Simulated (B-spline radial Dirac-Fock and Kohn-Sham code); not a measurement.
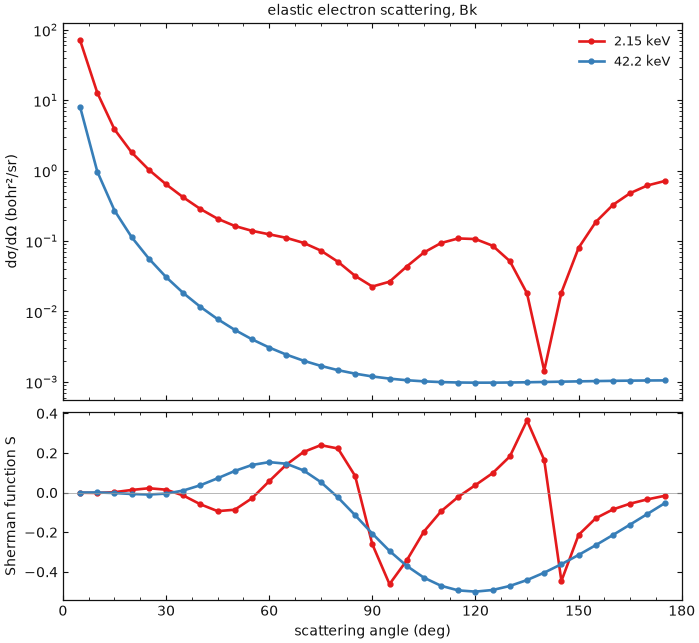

Differential cross section for elastic electron scattering and the Sherman function against angle at 2.15 keV and 42.2 keV, computed at the marked angles. It refers to neutral berkelium. The calculation used Dirac partial waves in the static Dirac–Fock field with Furness–McCarthy exchange, no polarisation or absorption (a B-spline radial atomic code).

At 2.15 keV the cross section is 71.2 bohr²/sr at 5°, 0.023 at 90° and 0.71 at 175°, with minima near 90° and 140°; among the marked angles the Sherman function is largest in size at 95° (−0.46), though it can peak far more sharply between them at a deep minimum; the integral is 9.10 bohr². At 42.2 keV the cross section is 8.05 bohr²/sr at 5°, 0.0012 at 90° and 0.0011 at 175°, without a marked minimum on this grid; among the marked angles the Sherman function is largest in size at 120° (−0.50); the integral is 1.80 bohr².
